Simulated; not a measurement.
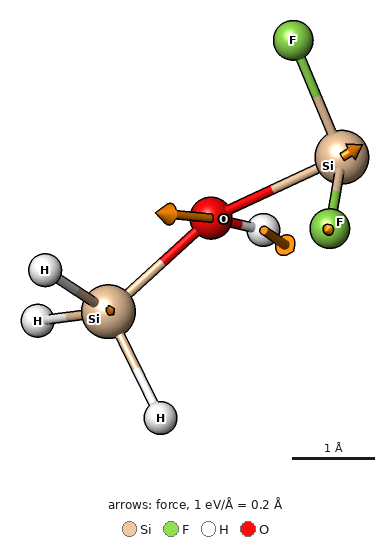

Starting geometry of Si2H4OF2 (started from a transition state, displaced along its imaginary mode) with the computed forces as orange arrows. A ball-and-stick model, seen from a free direction.

Theory: RKS PBE0-D4/def2-TZVP.

Input
```yaml
crystal:
  periodic: [false, false, false]
  atoms:
    - {symbol: Si, position_ang: [-1.555890, -1.345234, 0.061493]}
    - {symbol: F, position_ang: [-0.347118, -2.034913, 0.861996]}
    - {symbol: F, position_ang: [-1.421141, -1.993231, -1.409696]}
    - {symbol: H, position_ang: [-1.345357, 0.597142, 0.142728]}
    - {symbol: O, position_ang: [-0.576976, 0.312245, -0.252688]}
    - {symbol: Si, position_ang: [1.004858, 0.973152, 0.085214]}
    - {symbol: H, position_ang: [0.989135, 2.373168, -0.412007]}
    - {symbol: H, position_ang: [1.218834, 0.942572, 1.551652]}
    - {symbol: H, position_ang: [2.033554, 0.175298, -0.628792]}
basis:
  gaussian: {orbitals: def2-TZVP}
hamiltonian: {xc: pbe0, dispersion: d4}
relax: {f_tol: 0.005, max_steps: 200}
```

Run as
```bash
dft run in.yaml --threads 4 --pin off --events-out ev --progress --plain --max-ram 9574MiB
```

Question: Is this structure relaxed? If not, where do the atoms go?

Answer: It isn't relaxed: the largest force vector, on O5, is 4.57 eV/Å. The final displacements have little in common with the starting forces (cosine between the two patterns −0.13). Over 27 accepted moves (30 points after the start) the energy falls by 57.3 kJ/mol. The largest force component goes from 4.1 to 0.0024 eV/Å. The line search rejected the trial steps at points 10, 21, 23 of the run, counted from 0. The forces were under the threshold at step 11 (counted from 0), but the run went on from there. The atom that moves furthest after the best rigid fit is H4 (0.75 Å). By element the largest moves are H 0.75 Å, F 0.41 Å, O 0.41 Å, Si 0.26 Å. Among the contacts that change: Si1–H4 1.955 → 2.647 Å, Si1–O5 1.950 → 2.101 Å, H4–O5 0.910 → 0.962 Å, O5–Si6 1.747 → 1.704 Å. Bond angles that change, for instance: Si1–O5–H4 76.8° → 114.4°, Si1–O5–Si6 138.1° → 121.2°, F2–Si1–O5 93.9° → 83.7°.

Time and hardware: the PBE0-D4/def2-TZVP run behind this (9 atoms in its input) took 82 s of wall time on 4 threads of Arm Neoverse V2. The host was shared, and the program was a development build.
